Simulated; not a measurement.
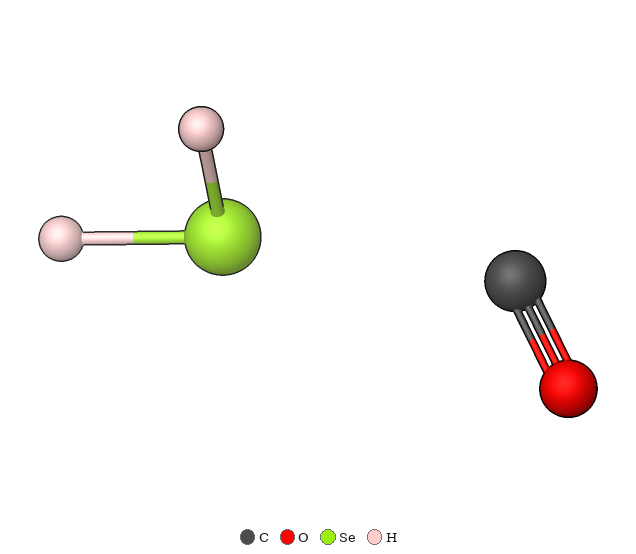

Double and triple bonds are drawn as two and three sticks.

The computed structure is the end point of a PBE-D4/def2-SVP optimisation. No frequency run is at hand to confirm it as a minimum.

Describe the molecule.

The species is CH₂OSe. SMILES: `[C-]#[O+].[SeH2]`. Judged by distances it falls into 2 fragments: CO, H2Se. Coordination: 1 Se bent.

Run time: the calculation behind this (5 atoms in its input) took 20 s of wall time on 2 threads of Arm Neoverse V1. The host was shared with other jobs. The program was a development build.
